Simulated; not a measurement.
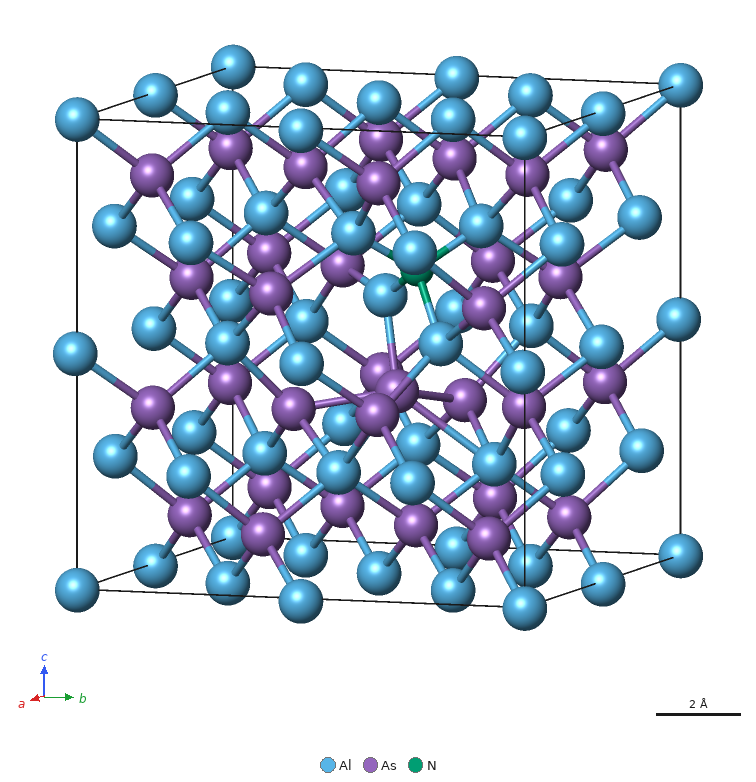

*The structure (ball-and-stick view of the cell of the calculation, seen slightly off an axis). An atom can appear more than once, as a periodic image.*

**Run report: Al32As32N, single-point calculation (part 1 of 2)**

The run: single-point calculation of Al32As32N (defect cell, 65 atoms in the cell). Method and program: DFT, HSE06, PAW, plane waves (unnamed code).

### The input
```yaml
crystal:
  lattice:
    - [11.348197, 0.000000, 0.000000]
    - [0.000000, 11.348197, 0.000000]
    - [0.000000, 0.000000, 11.348197]
  atoms:
    - { symbol: Al, position: [0.001720, 0.001252, 0.998242] }
    - { symbol: Al, position: [0.994312, 0.994060, 0.499503] }
    - { symbol: Al, position: [0.001875, 0.500981, 0.993925] }
    - { symbol: Al, position: [0.998965, 0.501448, 0.498344] }
    - { symbol: Al, position: [0.501513, 0.001781, 0.993787] }
    - { symbol: Al, position: [0.502096, 0.998508, 0.498213] }
    - { symbol: Al, position: [0.502198, 0.501491, 0.997863] }
    - { symbol: Al, position: [0.527193, 0.524302, 0.591808], spin: 0.077 }
    - { symbol: Al, position: [0.250733, 0.250284, 0.998239] }
    - { symbol: Al, position: [0.252696, 0.252159, 0.495732] }
    - { symbol: Al, position: [0.251523, 0.752412, 0.994797] }
    - { symbol: Al, position: [0.250993, 0.754352, 0.505446] }
    - { symbol: Al, position: [0.752837, 0.251095, 0.995071] }
    - { symbol: Al, position: [0.754363, 0.250756, 0.505450] }
    - { symbol: Al, position: [0.755744, 0.755231, 0.999703] }
    - { symbol: Al, position: [0.712995, 0.712814, 0.516874], spin: 0.077 }
    - { symbol: Al, position: [0.249807, 0.000379, 0.249423] }
    - { symbol: Al, position: [0.254732, 0.997494, 0.745553] }
    - { symbol: Al, position: [0.245418, 0.499141, 0.241802] }
    - { symbol: Al, position: [0.250396, 0.503262, 0.753863] }
    - { symbol: Al, position: [0.749589, 0.998383, 0.254671] }
    - { symbol: Al, position: [0.754757, 0.998208, 0.744151] }
    - { symbol: Al, position: [0.758058, 0.500217, 0.240659], spin: 0.077 }
    - { symbol: Al, position: [0.739729, 0.527113, 0.748082], spin: 0.077 }
    - { symbol: Al, position: [0.000702, 0.249597, 0.249495] }
    - { symbol: Al, position: [0.998261, 0.254097, 0.745616] }
    - { symbol: Al, position: [0.998337, 0.749132, 0.254675] }
    - { symbol: Al, position: [0.998657, 0.754263, 0.743938] }
    - { symbol: Al, position: [0.499590, 0.245134, 0.242413] }
    - { symbol: Al, position: [0.503632, 0.249679, 0.753707] }
    - { symbol: Al, position: [0.500796, 0.758524, 0.239443], spin: 0.077 }
    - { symbol: Al, position: [0.528011, 0.738721, 0.747972], spin: 0.077 }
    - { symbol: As, position: [0.126190, 0.125924, 0.124378] }
    - { symbol: As, position: [0.125459, 0.124763, 0.621757] }
    - { symbol: As, position: [0.122574, 0.628373, 0.120462] }
    - { symbol: As, position: [0.126154, 0.624955, 0.624843] }
    - { symbol: As, position: [0.628742, 0.122515, 0.120700] }
    - { symbol: As, position: [0.625473, 0.125543, 0.624889] }
    - { symbol: As, position: [0.628837, 0.628260, 0.119055], spin: 0.077 }
    - { symbol: As, position: [0.376700, 0.376104, 0.122178] }
    - { symbol: As, position: [0.377197, 0.376625, 0.633323] }
    - { symbol: As, position: [0.374233, 0.881865, 0.117438] }
    - { symbol: As, position: [0.388713, 0.867277, 0.628635] }
    - { symbol: As, position: [0.881684, 0.374166, 0.118049] }
    - { symbol: As, position: [0.867948, 0.387879, 0.628698] }
    - { symbol: As, position: [0.878567, 0.878287, 0.128361] }
    - { symbol: As, position: [0.861475, 0.861132, 0.615041] }
    - { symbol: As, position: [0.377077, 0.124787, 0.373809] }
    - { symbol: As, position: [0.375187, 0.125660, 0.872425] }
    - { symbol: As, position: [0.358344, 0.642938, 0.355168], spin: 0.077 }
    - { symbol: As, position: [0.382416, 0.628629, 0.870668] }
    - { symbol: As, position: [0.875607, 0.126100, 0.376827] }
    - { symbol: As, position: [0.877398, 0.125048, 0.870448] }
    - { symbol: As, position: [0.868580, 0.625123, 0.379966], spin: 0.077 }
    - { symbol: As, position: [0.878587, 0.631190, 0.873726] }
    - { symbol: As, position: [0.125430, 0.376766, 0.373738] }
    - { symbol: As, position: [0.126106, 0.374843, 0.872515] }
    - { symbol: As, position: [0.126131, 0.875256, 0.376671] }
    - { symbol: As, position: [0.125398, 0.876896, 0.870294] }
    - { symbol: As, position: [0.641421, 0.359223, 0.357197], spin: 0.077 }
    - { symbol: As, position: [0.629143, 0.381639, 0.870569] }
    - { symbol: As, position: [0.625639, 0.868411, 0.379550], spin: 0.077 }
    - { symbol: As, position: [0.631600, 0.878054, 0.873767] }
    - { symbol: As, position: [0.559919, 0.561754, 0.393368], spin: 0.077 }
    - { symbol: N, position: [0.632982, 0.631926, 0.663064], spin: 0.077 }
  symmetry: { detect: false }
kpoints:
  mp_grid: { grid: [1, 1, 1], shift: [0.25, 0.25, 0.25] }
hamiltonian:
  xc: hse06
magnetization:
  spin_polarized: true
scf:
  occupations: { method: fermi_dirac, width: 0.01 }
output:
  forces: true
  eigenvalues: true
  populations: true
  eigenstates: { kpoints: [[0.25, 0.25, 0.25]], e_range: [-6.0, 6.0], localisation: true }
```

Hardware: 1 × NVIDIA H100 80GB HBM3, 4 threads of AMD EPYC, 45 GiB of memory available, shared host.

Launch command:
```bash
dft run in.yaml --threads 4 --pin off --max-ram 42750MiB --runs-dir r --events-out ev --progress --plain --backend cuda --devices 0, --max-vram 37GiB
```

### The program's output
```
Pseudopotentials: kind: paw
Functional definition: HSE06
  parameter a = 0.25
  parameter omega = 0.11/bohr
  exchange = pbe_x - a*pbe_x_sr(omega) + a*exact_x_sr(omega)
  correlation = pbe_c
Crystal: 65 atoms, lattice volume = 1461.439 Å³
Basis set: ecut = 420 eV, 28425 PW (Γ), exchange–correlation on 160×160×160 points (8 copies of the dense FFT grid, shifted against one another)
Bands: 357, of which v1, the nominal top of the filled ones, is band 291 counted from 1 (290 counted from 0)
Symmetry: 1 space group operations
k-points: 1
Non-local potential: Al, projectors of the file, l = 0: 2, l = 1: 2, l = 2: 1
Non-local potential: As, projectors of the file, l = 0: 2, l = 1: 2, l = 2: 3, l = 3: 1
Non-local potential: N, projectors of the file, l = 0: 2, l = 1: 2, l = 2: 1
PAW form: soft (Blöchl's): semilocal exchange-correlation on the pseudo side does not see the compensation charge
PAW frozen core: Al, regenerated for the run's functional, and the local potential with it (the file was generated under x = pbe(κ = 0.804, μ = 0.2195149727645171), c = pbe(β = 0.06672455060314922))
PAW frozen core: As, regenerated for the run's functional, and the local potential with it (the file was generated under x = pbe(κ = 0.804, μ = 0.2195149727645171), c = pbe(β = 0.06672455060314922))
PAW frozen core: N, regenerated for the run's functional, and the local potential with it (the file was generated under x = pbe(κ = 0.804, μ = 0.2195149727645171), c = pbe(β = 0.06672455060314922))
PAW one-centre angular grid: Al, 110 points (default); XC on 64 Gauss nodes
PAW one-centre angular grid: As, 590 points (default); XC on 64 Gauss nodes
PAW one-centre angular grid: N, 110 points (default); XC on 64 Gauss nodes
Initial density: superposition of atomic densities (chi_scale 0.1, normalization cell, long waves kept (reshape's long-wave potential 0.39 eV rms))
Starting moments: Σ|m| = 1.001 μB on 13 of 65 sites
Initial wavefunctions: pseudopotential atomic-orbital guess
Functional: x = pbe(κ = 0.804, μ = 0.2195149727645171), c = pbe(β = 0.06672455060314922), warm-up for x = pbe(κ = 0.804, μ = 0.2195149727645171) + 0.25 (exact − pbe) at short range (hse, ω = 0.20786987370883472 Å⁻¹), c = pbe(β = 0.06672455060314922); HSE06 as pw.x's `hse` composes it (authors' and Libxc's form: `xc: wpbeh`)
iter 1 solved again at ethr=6.78e-3 eV; its pass at ethr=1.00e-1 eV (dr2=3.94e1 eV) is discarded
SCF iter   1: F=—  HF=-173018.016459 eV  |F-HF|=—  |Δ(HF+E_count)|=         —  Δρ=1.95e-2 (↑1.95e-2 ↓1.95e-2)  dr2=3.95e1  dr2_m=5.37e-2  M=0.570 μB ∫|m|=0.614 μB  β_m=0.30  ethr=6.78e-3  ⟨swp⟩=10.0  Hψ=4033  notcnv=0
preconditioner: auto → none  [insulator: Δε(μ)=0.026 eV  Ē_g=8.678 eV  σ=0.010 eV  W_gap=0.57  n_scr=304 (ndim 8)  ℏωp=15.7 eV  f_vac=0.000  D(μ)=33.73/eV (n_scr^D=202)]
SCF iter   2: F=—  HF=-173010.738438 eV  |F-HF|=—  |Δ(HF+E_count)|=    7.28e0  Δρ=1.25e-2 (↑1.24e-2 ↓1.25e-2)  dr2=1.23e1  dr2_m=2.89e-2  M=0.849 μB ∫|m|=0.883 μB  β_m=0.30  ethr=6.78e-3  ⟨swp⟩=4.5  Hψ=1832  notcnv=0
SCF iter   3: F=—  HF=-173009.289211 eV  |F-HF|=—  |Δ(HF+E_count)|=    1.45e0  Δρ=8.18e-3 (↑8.18e-3 ↓8.16e-3)  dr2=4.52e0  dr2_m=1.75e-2  M=0.959 μB ∫|m|=1.002 μB  β_m=0.30  ethr=2.13e-3  ⟨swp⟩=5.0  Hψ=1770  notcnv=0
SCF iter   4: F=—  HF=-173008.760426 eV  |F-HF|=—  |Δ(HF+E_count)|=   5.29e-1  Δρ=3.65e-3 (↑3.60e-3 ↓3.65e-3)  dr2=5.85e-1  dr2_m=8.78e-3  M=0.987 μB ∫|m|=1.038 μB  β_m=0.30  ethr=7.78e-4  ⟨swp⟩=15.0  Hψ=1839  notcnv=0  defer=6
SCF iter   5: F=—  HF=-173008.723337 eV  |F-HF|=—  |Δ(HF+E_count)|=   3.71e-2  Δρ=1.49e-3 (↑1.45e-3 ↓1.49e-3)  dr2=8.29e-2  dr2_m=4.95e-3  M=0.996 μB ∫|m|=1.057 μB  β_m=0.30  ethr=1.01e-4  ⟨swp⟩=9.5  Hψ=1828  notcnv=0  defer=28
SCF iter   6: F=—  HF=-173008.727011 eV  |F-HF|=—  |Δ(HF+E_count)|=   3.67e-3  Δρ=6.23e-4 (↑6.09e-4 ↓6.23e-4)  dr2=1.06e-2  dr2_m=2.90e-3  M=0.998 μB ∫|m|=1.074 μB  β_m=0.30  ethr=1.43e-5  ⟨swp⟩=13.0  Hψ=2223  notcnv=0  defer=22
SCF iter   7: F=—  HF=-173008.728093 eV  |F-HF|=—  |Δ(HF+E_count)|=   1.08e-3  Δρ=4.32e-4 (↑4.20e-4 ↓4.32e-4)  dr2=3.09e-3  dr2_m=1.56e-3  M=0.999 μB ∫|m|=1.085 μB  β_m=0.30  ethr=1.82e-6  ⟨swp⟩=10.5  Hψ=2025  notcnv=0  defer=22
SCF iter   8: F=—  HF=-173008.729022 eV  |F-HF|=—  |Δ(HF+E_count)|=   9.29e-4  Δρ=2.84e-4 (↑2.70e-4 ↓2.84e-4)  dr2=6.75e-4  dr2_m=8.72e-4  M=0.999 μB ∫|m|=1.094 μB  β_m=0.30  ethr=5.32e-7  ⟨swp⟩=11.0  Hψ=2088  notcnv=0  defer=17
Mixer restart at iter 8: flushing history
spin-set hold released at iteration 8 (site moments contracting): the magnetisation degrees of freedom join the quasi-Newton model from the next iteration; the mixer history was flushed
SCF iter   9: F=—  HF=-173008.729811 eV  |F-HF|=—  |Δ(HF+E_count)|=   7.89e-4  Δρ=2.07e-4 (↑2.07e-4 ↓2.03e-4)  dr2=3.25e-4  dr2_m=4.88e-4  M=1.000 μB ∫|m|=1.101 μB  β_m=0.46  ethr=1.16e-7  ⟨swp⟩=7.0  Hψ=1591  notcnv=0  defer=14
SCF iter  10: F=—  HF=-173008.730579 eV  |F-HF|=—  |Δ(HF+E_count)|=   7.69e-4  Δρ=1.32e-4 (↑1.26e-4 ↓1.32e-4)  dr2=5.89e-4  dr2_m=1.92e-4  M=1.000 μB ∫|m|=1.110 μB  β_m=0.53  ethr=5.60e-8  ⟨swp⟩=8.0  Hψ=1728  notcnv=0  defer=10
SCF iter  11: F=—  HF=-173008.731016 eV  |F-HF|=—  |Δ(HF+E_count)|=   4.37e-4  Δρ=3.13e-5 (↑2.69e-5 ↓3.13e-5)  dr2=7.08e-5  dr2_m=8.38e-6  M=1.000 μB ∫|m|=1.124 μB  β_m=0.47  ethr=5.60e-8  ⟨swp⟩=7.5  Hψ=1739  notcnv=0  defer=4
SCF iter  12: F=—  HF=-173008.731024 eV  |F-HF|=—  |Δ(HF+E_count)|=   7.55e-6  Δρ=2.03e-5 (↑2.03e-5 ↓1.73e-5)  dr2=1.34e-5  dr2_m=4.11e-6  M=1.000 μB ∫|m|=1.126 μB  β_m=0.47  ethr=1.22e-8  ⟨swp⟩=6.5  Hψ=1557  notcnv=0  defer=2
SCF iter  13: F=—  HF=-173008.731032 eV  |F-HF|=—  |Δ(HF+E_count)|=   7.92e-6  Δρ=1.20e-5 (↑1.20e-5 ↓1.10e-5)  dr2=6.76e-6  dr2_m=1.59e-6  M=1.000 μB ∫|m|=1.127 μB  β_m=0.45  ethr=2.31e-9  ⟨swp⟩=7.5  Hψ=1583  notcnv=0  defer=2
SCF iter  14: F=-173008.731034 eV  HF=-173008.731035 eV  |F-HF|=6.83e-7  |Δ(HF+E_count)|=   3.31e-6  Δρ=7.26e-6 (↑5.85e-6 ↓7.26e-6)  dr2=1.89e-6  dr2_m=4.35e-7  M=1.000 μB ∫|m|=1.128 μB  ethr=1.16e-9  ⟨swp⟩=7.0  Hψ=1548  notcnv=0  defer=2
SCF 1 stopped early in 14 iterations: F = -173008.731034 eV  dr2 = 1.89e-6
  greatest PAW one-centre occupation: 0.999 electrons in one spin orbital (limit 2), on the As atom at site 63 (counted from 0), in its partial waves of l = 2
Initial density: handed on by an earlier stage of this run
Starting moments: Σ|m| = 1.001 μB on 13 of 65 sites; this step starts from the density that it was given
Initial wavefunctions: those handed on with the density
Functional: x = pbe(κ = 0.804, μ = 0.2195149727645171) + 0.25 (exact − pbe) at short range (hse, ω = 0.20786987370883472 Å⁻¹), c = pbe(β = 0.06672455060314922); HSE06 as pw.x's `hse` composes it (authors' and Libxc's form: `xc: wpbeh`)
Exchange kernel: α = 0.2500, screened, ω = 0.2079 Å⁻¹, Wigner–Seitz truncation, v(0) = 960.1209 eV·Å³, q-mesh 1×1×1, nearest image of the exchange supercell L = 11.35 Å, pair-density grid 60×60×60, without the augmentation charges, whose exchange is taken in its separable form (sized by the pseudopotential files, 80×80×80 at the most)
Frozen-core exchange: fock
SCF iter   1: F=—  HF=-173063.356222 eV  |F-HF|=—  |Δ(HF+E_count)|=         —  Δρ=2.19e-3 (↑2.19e-3 ↓2.18e-3)  dr2=1.97e-1  dr2_m=6.34e-4  M=1.000 μB ∫|m|=1.175 μB  β_m=0.30  ethr=3.25e-9  ⟨swp⟩=18.0  Hψ=5610  notcnv=0
preconditioner: auto → none  [insulator: Δε(μ)=0.560 eV  Ē_g=9.579 eV  σ=0.010 eV  W_gap=1.00  n_scr=304 (ndim 8)  ℏωp=15.6 eV  f_vac=0.005  D(μ)=0.00/eV (n_scr^D=0)]
SCF iter   2: F=—  HF=-173063.308271 eV  |F-HF|=—  |Δ(HF+E_count)|=   4.80e-2  Δρ=1.64e-3 (↑1.64e-3 ↓1.64e-3)  dr2=7.25e-2  dr2_m=5.65e-4  M=1.000 μB ∫|m|=1.186 μB  β_m=0.45  ethr=3.25e-9  ⟨swp⟩=8.0  Hψ=3900  notcnv=0
SCF iter   3: F=—  HF=-173063.258729 eV  |F-HF|=—  |Δ(HF+E_count)|=   4.95e-2  Δρ=6.36e-4 (↑6.34e-4 ↓6.36e-4)  dr2=2.44e-2  dr2_m=1.50e-4  M=1.000 μB ∫|m|=1.196 μB  β_m=0.48  ethr=3.25e-9  ⟨swp⟩=8.0  Hψ=3809  notcnv=0
SCF iter   6: F=—  HF=-173063.249061 eV  |F-HF|=—  |Δ(HF+E_count)|=   7.37e-4  Δρ=5.82e-5 (↑5.82e-5 ↓5.46e-5)  dr2=2.38e-4  dr2_m=7.66e-6  M=1.000 μB ∫|m|=1.199 μB  β_m=0.49  ethr=3.25e-9  ⟨swp⟩=5.0  Hψ=2621  notcnv=0
SCF iter   7: F=—  HF=-173063.249002 eV  |F-HF|=—  |Δ(HF+E_count)|=   5.88e-5  Δρ=1.89e-5 (↑1.89e-5 ↓1.83e-5)  dr2=7.07e-5  dr2_m=2.04e-6  M=1.000 μB ∫|m|=1.200 μB  β_m=0.45  ethr=3.25e-9  ⟨swp⟩=6.0  Hψ=2545  notcnv=0
SCF iter   8: F=-173063.248987 eV  HF=-173063.248992 eV  |F-HF|=5.16e-6  |Δ(HF+E_count)|=   9.69e-6  Δρ=1.10e-5 (↑9.96e-6 ↓1.10e-5)  dr2=7.94e-6  dr2_m=8.14e-7  M=1.000 μB ∫|m|=1.200 μB  ethr=3.25e-9  ⟨swp⟩=6.0  Hψ=1611  notcnv=0
SCF 2 stopped early in 8 iterations: F = -173063.248987 eV  dr2 = 7.94e-6
  Residual-converged pass: ⟨swp⟩=3.5  Hψ=1862  notcnv=0  max |occ|·‖R‖ = 6.4e-6 eV (tolerance 6.7e-6 eV)  dr2=8.31e-6  dr2_m=8.17e-7  dr2_onsite=9.74e-7  max |Δocc| = 1.6e-19
hybrid outer 1: dexx = +1.778e-1 eV, tail = 7.49e-4 eV
```

Timing: the HSE06 single point behind this (65 atoms in its input) took 78 s of wall time on one NVIDIA H100 GPU, with 4 threads of AMD EPYC 7R13. The machine was shared, so the time is rough. The unnamed code was a development build.
